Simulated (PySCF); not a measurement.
The calculation's input:

```
{"job": {"kind": "uv", "xc": "PBE0", "basis": "def2-SVPD", "ip": true, "dynamic": true}, "charge": 0, "multiplicity": 1}
C      2.302236    -0.546772    -0.451986
C      0.940339    -0.017984    -0.179109
N     -0.148978    -0.776363    -0.046402
N     -1.127978     0.071912     0.170152
C     -2.472904    -0.366959     0.435884
N     -0.791012     1.346343     0.203876
C      0.506504     1.309166    -0.018447
F      1.232711     2.403609    -0.074413
H      3.020339     0.279604    -0.536109
H      2.323722    -1.120408    -1.390442
H      2.638810    -1.215183     0.354638
H     -3.147776     0.476226     0.252551
H     -2.714423    -1.200473    -0.235052
H     -2.576526    -0.700694     1.479628
```

Run with:

```sh
OMP_NUM_THREADS=1 python probes_run.py task.json out
```

Geometry: PBE0-D3(BJ)/def2-SVP.

Level of theory: PBE0/def2-SVPD, SCF density, gas phase (PySCF).

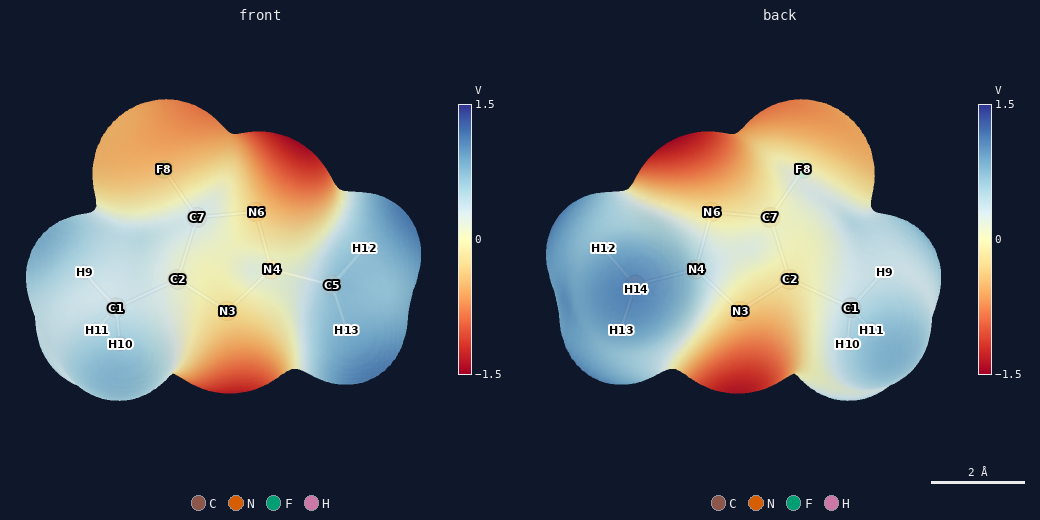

C4H6FN3 (SMILES Cc1nn(C)nc1F). The electrostatic potential painted on the density surface at 0.002 e/bohr³, seen from the front and from behind; the colour scale runs from red (negative) to blue (positive).

Question: Where is the surface potential most negative and most positive?

Answer: The most negative region (about −1.4 V) lies over N6, the most positive (about +1.1 V) over H12, H13 and H14. N6 is a likely acceptor of a hydrogen bond.

Question: How polar is the molecule by this calculation?

Answer: Its dipole moment is 1.73 D.

Time and hardware: the TDDFT PBE0/def2-SVPD run behind this (14 atoms in its input) took 1.8 min (wall time) on one thread of AMD EPYC 9R14, with a peak memory of 0.88 GiB. The host was shared, so the time is rough.
